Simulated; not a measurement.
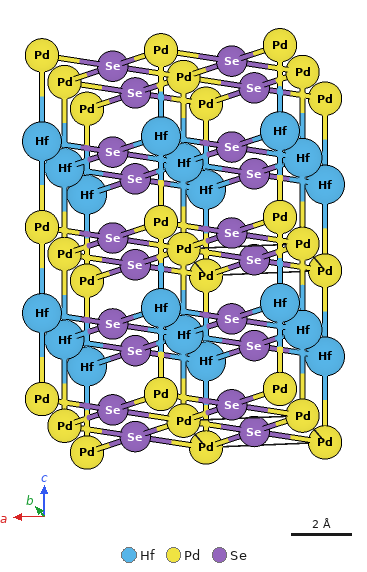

Starting structure of solid HfPdSe2 (a generated structure, set up in P4/mmm) (coarse preliminary run). A ball-and-stick model of the cell of the calculation, repeated 2 × 2 × 2 with one cell outlined, seen from a free direction.

These are results of an electronic-structure code, DFT PBE, scalar-relativistic, plane waves, PAW, not measurements.

The input:
```yaml
crystal:
  lattice:
    - [4.09750534, 0.0, 0.0]
    - [0.0, 4.09750534, 0.0]
    - [0.0, 0.0, 5.96618827]
  atoms:
    - { symbol: Hf, position: [0.0, 0.0, 0.5] }
    - { symbol: Pd, position: [0.0, 0.0, 0.0] }
    - { symbol: Se, position: [0.5, 0.5, 0.5] }
    - { symbol: Se, position: [0.5, 0.5, 0.0] }
basis:
  ecutwfc: 420
kpoints:
  mp_grid: { grid: [4, 4, 4] }
hamiltonian:
  xc: pbe
scf:
  occupations: { method: gaussian, width: 0.1 }
  lower_state_search: "off"
output:
  forces: true
  stress: true
  eigenvalues: true
relax:
  adjacent_minimum: "off"
  f_tol: 0.04
  max_steps: 70
  cell: { stress_tol: 0.4 }
```

Run as
```bash
dft run input.yaml --threads 1 --pin off --max-ram 2560MiB --backend cpu --events-out ev --progress --plain --runs-dir out
```

Question: What does the optimiser find from here?

Answer: The energy falls by 220 meV per atom in 6 accepted moves (7 points after the start). All forces vanish by symmetry, so only the cell relaxes. The pressure goes from −12.18 to 0.01 GPa. At 1 point the geometry stayed and the basis and grid were re-selected for the new cell (energy shift of 0.8 meV per atom at most each time). No atom moves by more than 0.005 Å relative to the cell. The volume changes by −17.3 %, with a = b 4.098 → 3.763 Å (−8.2 %), c 5.966 → 5.852 Å (−1.9 %). Near-neighbour distances that change, for instance: Hf1–Se3 2.897 → 2.661 Å, Pd2–Se4 2.897 → 2.661 Å, Hf1–Pd2 2.983 → 2.926 Å. The space group stays P4/mmm (No. 123).

Final geometry:

```
Hf Pd Se
1.0
     3.76345    0.00000    0.00000
     0.00000    3.76345    0.00000
     0.00000    0.00000    5.85218
Hf Pd Se
1 1 2
Direct
  0.00000 0.00000 0.50000
  0.00000 0.00000 0.00000
  0.50000 0.50000 0.50000
  0.50000 0.50000 0.00000
```

The end point in the same view:

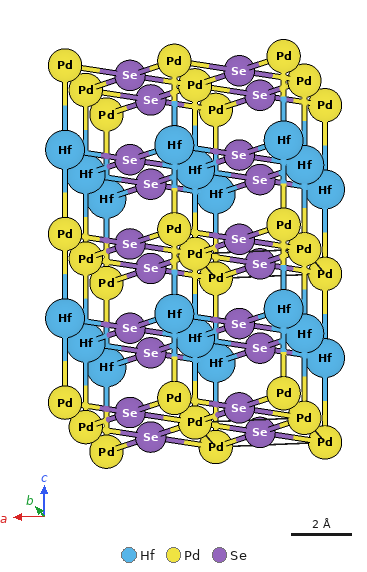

Limits of the set-up: the k-point mesh may be coarse for a cell with partly filled bands.

Cost: the PBE cell relaxation behind this (4 atoms in its input) took 69 s (wall time) on one thread of Intel Xeon at 2.7 GHz, with a peak memory of 0.46 GiB. The host was shared with other jobs. The program was a development build.
